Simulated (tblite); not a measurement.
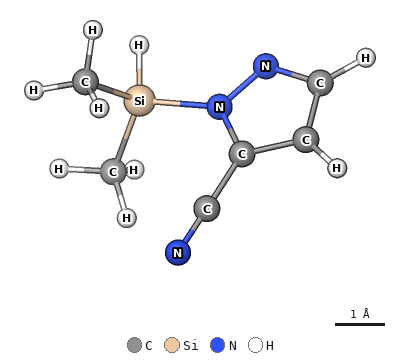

This is the input geometry for a relaxation of C6H9N3Si. Style: ball-and-stick. Shown at a tilt.

Level of theory: GFN2-xTB geometry optimisation, gas phase in tblite.

```xyz
19

C    -1.8721   -1.4738   -0.3404
Si   -1.2002    0.2306   -0.4398
C    -1.6469    1.2733    1.0597
N     0.5922    0.3031   -0.5875
N     1.2389    0.9108   -1.5370
C     2.5622    0.7965   -1.4003
C     2.7512    0.0463   -0.2440
C     1.4978   -0.2548    0.2596
C     1.2123   -1.0264    1.4397
N     0.9724   -1.6467    2.3912
H    -1.3033   -2.1738    0.2724
H    -1.9238   -1.9058   -1.3779
H    -2.9641   -1.4260   -0.0156
H    -1.7600    0.8733   -1.6420
H    -0.9195    1.1516    1.8832
H    -1.5721    2.3271    0.7196
H    -2.6895    1.0571    1.3907
H     3.3278    1.2047   -2.0518
H     3.6869   -0.2581    0.2128
```

Where does the relaxation end?

The atom that moves furthest after the best rigid fit is H12 (0.52 Å). Largest moves by element: H 0.52 Å, N 0.16 Å, C 0.14 Å, Si 0.09 Å. Among the contacts that change: C1–Si2 1.835 → 1.898 Å, C1–H13 1.140 → 1.085 Å, C8–C9 1.439 → 1.397 Å, C1–H12 1.125 → 1.087 Å. Bond angles that change, for instance: C1–Si2–N4 114.0° → 106.8°, N5–C6–H18 127.3° → 120.5°, C1–Si2–H14 108.1° → 114.5°. Among other motions, torsion angles change about Si2–C3 by about 20°. After 81 geometry steps the energy has fallen by 0.507 eV.

Final geometry:

```xyz
19

C    -1.7903   -1.4905   -0.3652
Si   -1.2249    0.3185   -0.4568
C    -1.6537    1.2778    1.1233
N     0.5517    0.2959   -0.5804
N     1.1515    0.8929   -1.6052
C     2.4499    0.7347   -1.4482
C     2.7314    0.0105   -0.2842
C     1.4814   -0.2562    0.2508
C     1.1428   -0.9489    1.4159
N     0.8757   -1.5189    2.3765
H    -1.4083   -1.9808    0.5274
H    -1.4460   -2.0584   -1.2255
H    -2.8730   -1.5590   -0.3388
H    -1.5886    1.0040   -1.6930
H    -1.2553    0.7831    2.0065
H    -1.2481    2.2857    1.0966
H    -2.7288    1.3590    1.2496
H     3.1378    1.1372   -2.1652
H     3.6850   -0.2777    0.1085
```

After the run, drawn alike:

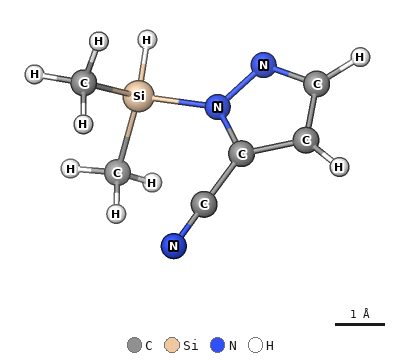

Time and hardware: the GFN2-xTB geometry optimisation behind this (19 atoms in its input) took 0.74 s of wall time on one thread of Intel Xeon Platinum 8488C, with a peak memory of 0.18 GiB. The host was shared, so the time is rough.
